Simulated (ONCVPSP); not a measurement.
**Pseudopotential generation for Ar: ONCV, revPBE**

Aim: build the potential from the settings below, then test how well it stands in for the atom: other configurations, scattering, ghost states and the plane-wave cutoff that it needs.

Method: ONCVPSP 4.0.1, revPBE, scalar-relativistic.

**1. The atom and the settings**

Typed settings, in words:

* element: argon (Ar, Z = 18)
* type: optimised norm-conserving Vanderbilt (ONCV)
* frozen core: [Ne]
* valence charge: 8
* reference configuration: 3s2 3p5.5 (charge +0.5)
* partial waves: 3s: rc 1.00 bohr, ncon 3, nbas 8, qcut 6.7 1/bohr, 2 projectors, debl 1.3 Ha; 3p: rc 1.05 bohr, ncon 3, nbas 7, qcut 9.2 1/bohr, 2 projectors, debl 3.3 Ha; d scattering state at 0.02 Ha: rc 1.05 bohr, ncon 3, nbas 7, qcut 9.5 1/bohr, 3 projectors, debl 0.3 Ha
* local potential: polynomial inside 0.65 bohr (lpopt 5, dvloc0 0 Ha)
* core correction: Teter function, parameters optimised by the program

An earlier all-electron run gives the scale for the radii.

All-electron outer shells of the reference configuration (revPBE, scalar-relativistic, ld1.x):

| shell | level (eV) | outermost node (bohr) | outermost maximum (bohr) |
| --- | --- | --- | --- |
| 2s | -303.72 | 0.12 | 0.34 |
| 2p | -236.47 | – | 0.28 |
| 3s | -30.28 | 0.52 | 1.17 |
| 3p | -15.96 | 0.49 | 1.28 |

**2. The generation run**

Input file Ar.dat:

```
# ATOM AND REFERENCE CONFIGURATION
# atsym  z   nc   nv     iexc    psfile
  Ar 18.00    3    2  -102130      upf
#
#   n    l    f
    1    0    2.00
    2    0    2.00
    2    1    6.00
    3    0    2.00
    3    1    5.50
#
# PSEUDOPOTENTIAL AND OPTIMIZATION
# lmax
    2
#
#   l,   rc,      ep,       ncon, nbas, qcut
    0    1.00    0.00    3    8    6.70
    1    1.05    0.00    3    7    9.20
    2    1.05    0.02    3    7    9.50
#
# LOCAL POTENTIAL
# lloc, lpopt,  rc(5),   dvloc0
    4    5    0.65    0.00
#
# VANDERBILT-KLEINMAN-BYLANDER PROJECTORs
# l, nproj, debl
    0    2    1.30
    1    2    3.30
    2    3    0.30
#
# MODEL CORE CHARGE
# icmod, fcfact, rcfact
    4    0.30    0.00
#
# LOG DERIVATIVE ANALYSIS
# epsh1, epsh2, depsh
   -3.00    5.00    0.02
#
# OUTPUT GRID
# rlmax, drl
    6.00    0.01
#
# TEST CONFIGURATIONS
# ncnf
    4
# nvcnf
#   n    l    f
    2
    3    0    2.00
    3    1    6.00
#
    2
    3    0    2.00
    3    1    5.00
#
    2
    3    0    2.00
    3    1    4.00
#
    2
    3    0    2.00
    3    1    3.00
#
```

Run with:

```
oncvpsp.x < Ar.dat > Ar.out
```

The output, Ar.out (without the consistency checks and plot data):

```text
ONCVPSP  (Optimized Norm-Conservinng Vanderbilt PSeudopotential)
scalar-relativistic version 4.0.1

#   n    l    f        energy (Ha)
    1    0    2.00    -1.1493595E+02
    2    0    2.00    -1.1161476E+01
    2    1    6.00    -8.6902533E+00
    3    0    2.00    -1.1126602E+00
    3    1    5.50    -5.8641838E-01

Reference configufation results
  iterations    23
  all-electron total energy (Ha)   -5.29102496D+02

Begin loop to  construct optimized pseudo wave functions
and semi-local pseudopoentials for all angular momenta

   Wellstate for l =  0  n =  4
     eigenvalue =   0.1873
     asymptotic potential =   0.6873
     half-point radius =  4.0194

Calculating optimized projector #   1

 for l=   0

    Fraction of norm inside rc  0.225216
    Optimizing pswf for qcut=   6.69 a_B^-1,  ecut=  22.40 Ha
    Residual kinetic energy error=  2.54D-04 Ha

    Energy error per electron        Cutoff
         Ha          eV             Ha
         0.01000     0.27211       14.15
         0.00100     0.02721       19.15
         0.00010     0.00272       60.19
         0.00001     0.00027      265.04

Calculating optimized projector #   2

 for l=   0

    Fraction of norm inside rc  0.046701
    Optimizing pswf for qcut=   6.69 a_B^-1,  ecut=  22.40 Ha
    Residual kinetic energy error=  5.58D-04 Ha

    Energy error per electron        Cutoff
         Ha          eV             Ha
         0.01000     0.27211       11.11
         0.00100     0.02721       17.35
         0.00010     0.00272      113.57
         0.00001     0.00027      259.93

   Wellstate for l =  1  n =  5
     eigenvalue =   2.7136
     asymptotic potential =   3.2136
     half-point radius =  2.9628

Calculating optimized projector #   1

 for l=   1

    Fraction of norm inside rc  0.195823
    Optimizing pswf for qcut=   9.21 a_B^-1,  ecut=  42.43 Ha
    Residual kinetic energy error=  4.12D-05 Ha

    Energy error per electron        Cutoff
         Ha          eV             Ha
         0.01000     0.27211        6.68
         0.00100     0.02721       15.45
         0.00010     0.00272       24.76
         0.00001     0.00027      150.22

Calculating optimized projector #   2

 for l=   1

    Fraction of norm inside rc  0.066403
    Optimizing pswf for qcut=   9.21 a_B^-1,  ecut=  42.43 Ha
    Residual kinetic energy error=  1.74D-03 Ha

    Energy error per electron        Cutoff
         Ha          eV             Ha
         0.01000     0.27211        9.05
         0.00100     0.02721       61.82
         0.00010     0.00272      202.72

   Wellstate for l =  2  n =  3
     eigenvalue =   0.0200
     asymptotic potential =   0.5200
     half-point radius = 11.7580

   Wellstate for l =  2  n =  4
     eigenvalue =   0.3200
     asymptotic potential =   0.8200
     half-point radius =  7.6219

   Wellstate for l =  2  n =  5
     eigenvalue =   0.6200
     asymptotic potential =   1.1200
     half-point radius =  8.2356

Calculating optimized projector #   1

 for l=   2

    Fraction of norm inside rc  0.032264
    Optimizing pswf for qcut=   9.49 a_B^-1,  ecut=  45.04 Ha
    Residual kinetic energy error=  6.32D-05 Ha

    Energy error per electron        Cutoff
         Ha          eV             Ha
         0.01000     0.27211       19.24
         0.00100     0.02721       32.15
         0.00010     0.00272       42.73
         0.00001     0.00027      152.53

Calculating optimized projector #   2

 for l=   2

    Fraction of norm inside rc  0.060096
    Optimizing pswf for qcut=   9.49 a_B^-1,  ecut=  45.04 Ha
    Residual kinetic energy error=  1.28D-04 Ha

    Energy error per electron        Cutoff
         Ha          eV             Ha
         0.01000     0.27211       24.00
         0.00100     0.02721       36.35
         0.00010     0.00272       46.82
         0.00001     0.00027      202.24

Calculating optimized projector #   3

 for l=   2

    Fraction of norm inside rc  0.046098
    Optimizing pswf for qcut=   9.49 a_B^-1,  ecut=  45.04 Ha
    Residual kinetic energy error=  1.24D-04 Ha

    Energy error per electron        Cutoff
         Ha          eV             Ha
         0.01000     0.27211       23.33
         0.00100     0.02721       35.92
         0.00010     0.00272       46.41
         0.00001     0.00027      211.05

Construct Vanderbilt / Kleinmman-Bylander projectors

B matrix Hermiticity error, ll=   0
   1   2    7.0879E-05

  Orthonormal projector coefficients  2.6753E+01  7.2297E+00

B matrix Hermiticity error, ll=   1
   1   2   -1.9304E-04

  Orthonormal projector coefficients  1.3427E+01  4.1640E+00

B matrix Hermiticity error, ll=   2
   1   2    3.3676E-06
   1   3   -6.1285E-06
   2   3    4.3455E-06

  Orthonormal projector coefficients -1.6396E+02 -1.2267E+01 -4.3081E+00

Model core correction analysis
  based on d2Exc/dn_idn_j

d2excae - all-electron derivatives

   -3.713388D-02   -3.175727D-02
   -3.175800D-02   -2.952363D-02

d2excps - pseudofunction derivatives with no core correction

   -3.810028D-02   -3.273338D-02
   -3.273416D-02   -3.028652D-02

rms 2nd derivative error    9.248797E-04

rmatch, rhocmatch    0.7469    4.5354

Coarse scan for minimum error
  matrix elements: rms 2nd-derivative errors (mHa)
  column index : amplitude prefactor to rhocmatch
  row index : scale prefactor to rmatch

         1.500  2.000  2.500  3.000  3.500  4.000  4.500  5.000  5.500  6.000

  1.0    0.717  0.720  0.748  0.787  0.830  0.874  0.917  0.957  0.995  1.030
  1.1    0.504  0.465  0.469  0.496  0.531  0.570  0.609  0.647  0.681  0.713
  1.2    0.266  0.187  0.162  0.161  0.173  0.191  0.211  0.230  0.248  0.264
  1.3    0.129  0.224  0.284  0.313  0.327  0.335  0.341  0.349  0.357  0.368
  1.4    0.383  0.589  0.715  0.799  0.864  0.920  0.971  1.021  1.070  1.119
  1.5    0.728  1.018  1.218  1.372  1.501  1.617  1.725  1.829  1.929  2.027
  1.6    1.120  1.504  1.792  2.028  2.234  2.421  2.597  2.763  2.923  3.077
  1.7    1.558  2.048  2.436  2.764  3.056  3.324  3.574  3.811  4.036  4.251
  1.8    2.042  2.650  3.146  3.576  3.961  4.314  4.643  4.952  5.245  5.523
  1.9    2.570  3.304  3.917  4.452  4.933  5.374  5.783  6.166  6.526  6.867

Nelder-Mead iteration
 converged in  49 steps
amplitude prefactor, scale prefactor
    5.2246    1.2422

Optimized Teter model core charge

d2excps - pseudofunction derivatives with core correction

   -3.700855D-02   -3.184160D-02
   -3.184254D-02   -2.954768D-02

rms 2nd derivative error    8.738631E-05

Pseudoatom total energy  -20.892707

Diagnostic tests using Vanderbilt-Kleinman-Bylander pseudopotentials
  1 or more projectors used as specified by nproj input data

   l    rcore       rmatch      e in        delta e   norm test  slope test

   0   1.0012803   1.0316814  -1.1126602  -0.0001186   0.9999223   1.0002994
   0   1.0012803   1.0316814   0.1873398   0.0005269   0.9998813   0.9998813

   1   1.0503633   1.0822546  -0.5864184  -0.0000394   0.9999701   1.0001946
   1   1.0503633   1.0822546   2.7135816   0.0009574   1.0001962   1.0001962

   2   1.0503633   1.0822546   0.0200000  -0.0002319   1.0001938   1.0001938
   2   1.0503633   1.0822546   0.3200000  -0.0002691   1.0001831   1.0001831
   2   1.0503633   1.0822546   0.6200000  -0.0002944   1.0001743   1.0001743

 Testing for bound ghosts
   n   l    E NL Schr. Eq   E Basis Diag.   E Cutoff

   1   0       -1.112779       -1.076157    259.11

   2   1       -0.586458       -0.524823    199.39

       2                       -4.641565    310.21  WARNING - GHOST(-)

 Testing for highly-localized positive-energy ghosts
       l    <radius>/rc     E Basis Diag.   E Cutoff

       0        0.311494        1.972068    259.11  WARNING - GHOST(+)

Test configuration 0

   n   l     f        eae           eps        diff
   1   0  2.0000 -114.93595291
   2   0  2.0000  -11.16147650
   2   1  6.0000   -8.69025329
   3   0  2.0000   -1.11266023   -1.11277880   -1.19D-04
   3   1  5.5000   -0.58641838   -0.58645773   -3.94D-05

    Total energies and differences
      AE_ref= -5.29102496D+02  AE_tst= -5.29102496D+02  dif=  0.00D+00
      PS_ref= -2.08927065D+01  PS_tst= -2.08927065D+01  dif= -1.42D-14
      PSP excitation error=  1.42D-14

Test configuration 1

   n   l     f        eae           eps        diff
   1   0  2.0000 -114.68724944
   2   0  2.0000  -10.91704643
   2   1  6.0000   -8.44531593
   3   0  2.0000   -0.89183602   -0.89197824   -1.42D-04
   3   1  6.0000   -0.37593847   -0.37599876   -6.03D-05

    Total energies and differences
      AE_ref= -5.29102496D+02  AE_tst= -5.29342394D+02  dif= -2.40D-01
      PS_ref= -2.08927065D+01  PS_tst= -2.11326578D+01  dif= -2.40D-01
      PSP excitation error=  5.26D-05

Test configuration 2

   n   l     f        eae           eps        diff
   1   0  2.0000 -115.20903600
   2   0  2.0000  -11.42807922
   2   1  6.0000   -8.95760558
   3   0  2.0000   -1.34842910   -1.34846470   -3.56D-05
   3   1  5.0000   -0.81178829   -0.81174421    4.41D-05

    Total energies and differences
      AE_ref= -5.29102496D+02  AE_tst= -5.28753559D+02  dif=  3.49D-01
      PS_ref= -2.08927065D+01  PS_tst= -2.05437335D+01  dif=  3.49D-01
      PSP excitation error= -3.61D-05

Test configuration 3

   n   l     f        eae           eps        diff
   1   0  2.0000 -115.82230132
   2   0  2.0000  -12.02097379
   2   1  6.0000   -9.55280506
   3   0  2.0000   -1.85793020   -1.85750807    4.22D-04
   3   1  4.0000   -1.30095159   -1.30042609    5.26D-04

    Total energies and differences
      AE_ref= -5.29102496D+02  AE_tst= -5.27701284D+02  dif=  1.40D+00
      PS_ref= -2.08927065D+01  PS_tst= -1.94916074D+01  dif=  1.40D+00
      PSP excitation error=  1.12D-04

Test configuration 4

   n   l     f        eae           eps        diff
   1   0  2.0000 -116.51892211
   2   0  2.0000  -12.68621319
   2   1  6.0000  -10.22153868
   3   0  2.0000   -2.41057338   -2.40908776    1.49D-03
   3   1  3.0000   -1.83447223   -1.83280053    1.67D-03

    Total energies and differences
      AE_ref= -5.29102496D+02  AE_tst= -5.26137119D+02  dif=  2.97D+00
      PS_ref= -2.08927065D+01  PS_tst= -1.79283438D+01  dif=  2.96D+00
      PSP excitation error=  1.01D-03
```

Wall time 7.8 s (1 thread, shared host).

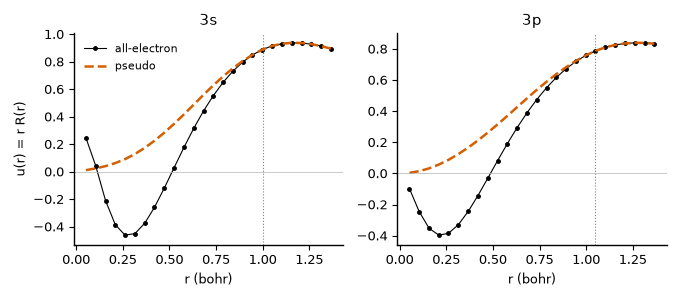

Bound waves of the atom and their pseudo partners (3s, 3p), with the matching radii dotted. The curves join 26 sampled radii.

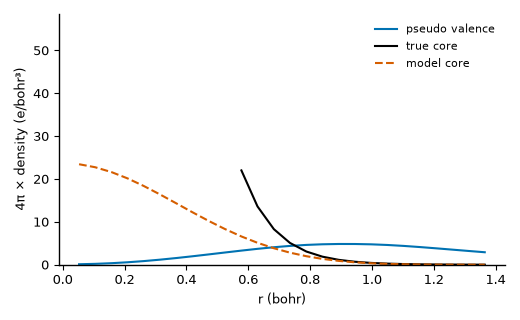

Valence density, true core and model core. The true core is left out near the nucleus, where the program caps it.

**3. The configuration tests of the same run**

The tests as a table, with energies relative to 3s2 3p5.5.

| valence configuration | charge | ΔE all-electron (eV) | error AE − PS (meV) |
| --- | --- | --- | --- |
| 3s2 3p6 | 0 | -6.528 | +1.4 |
| 3s2 3p5 | +1 | 9.495 | -1.0 |
| 3s2 3p4 | +2 | 38.129 | +3.0 |
| 3s2 3p3 | +3 | 80.692 | +27 |

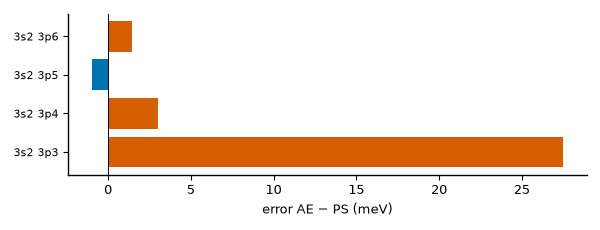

Error of the potential in each test configuration.

**4. Logarithmic derivatives**

Taken from the files of the generation run. The phase is arctan(r·R′/R) of the radial function R, unwrapped, with energies in Ha. A pole is an energy at which the radial function vanishes at the test radius. The pseudo phase is shifted by a multiple of π to meet the all-electron one at the reference energy. Levels narrower than the energy grid can be missing from the poles. The last column is the largest difference on the grid between −0.5 and +0.5 Ha.

| channel | radius (bohr) | reference (Ha) | poles AE | poles PS | window around the reference with phases within 0.05 rad (Ha) | largest difference near zero (rad) |
| --- | --- | --- | --- | --- | --- | --- |
| s | 1.01 | -1.11 | none | 1.93 | below 1.9 | 0.000 |
| p | 1.06 | -0.59 | none | none | the whole range | 0.000 |
| d | 1.06 | 0.02 | none | none | the whole range | 0.000 |

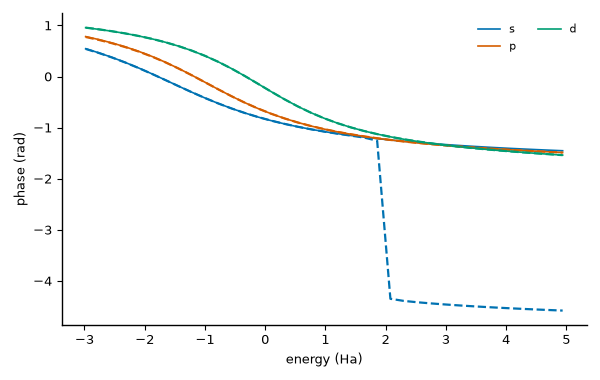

Phases by channel: all-electron solid, pseudo dashed.

**5. Convergence and ghost test**

From the same output: the cutoffs (Ha) at which the residual kinetic energy of the hardest occupied pseudo-wave falls to 1 and 0.1 mHa per electron are 19 Ha and 60 Ha.

The program's own ghost test: GHOST(-) flagged for d at -126.3 eV; GHOST(+) flagged for s at 53.7 eV.

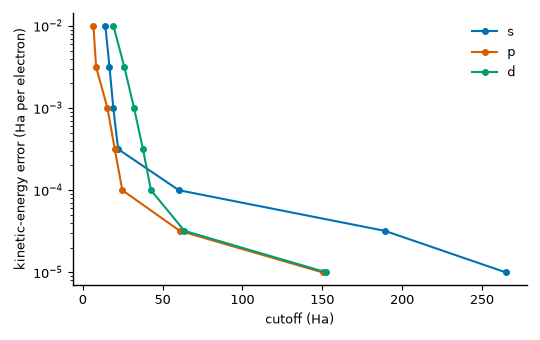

Convergence profile of the first projector's wave in each channel.

**6. What came out**

| quantity | value |
| --- | --- |
| cutoffs for 1 and 0.1 mHa per electron, occupied waves | 19 Ha and 60 Ha |
| bound ghosts | d at -126.30 eV |
| GHOST(+) flags | s at 54 eV |
| largest test error (AE − PS) | +27 meV, for 3s2 3p3 |
| largest phase difference near zero energy, channels read | 0.000 rad |
| rms error of d²Exc/dn², without and with the model core | 0.92 and 0.09 mHa |

**Reading.** It has a bound ghost (d), a state that the atom doesn't have, and that rules the file out. By total energies transferability is fair: the largest error is 27 meV on 80.7 eV, for 3s2 3p3. That test lies far up in energy; among those under 40 eV, nearer to bonding, the largest error is 3.0 meV. The potential is of middling hardness: the looser tolerance needs 19 Ha. The tighter tolerance needs 60 Ha, and converged work needs a cutoff nearer that. At the looser tolerance the 3s wave is the slowest; 3p needs 15 Ha. That counts occupied waves only; other projectors can need more. Near zero energy the phases of the channels with partial waves agree within 0.001 rad. The program also flags highly localised states, GHOST(+) (s). All of this concerns the isolated atom, not yet a solid.
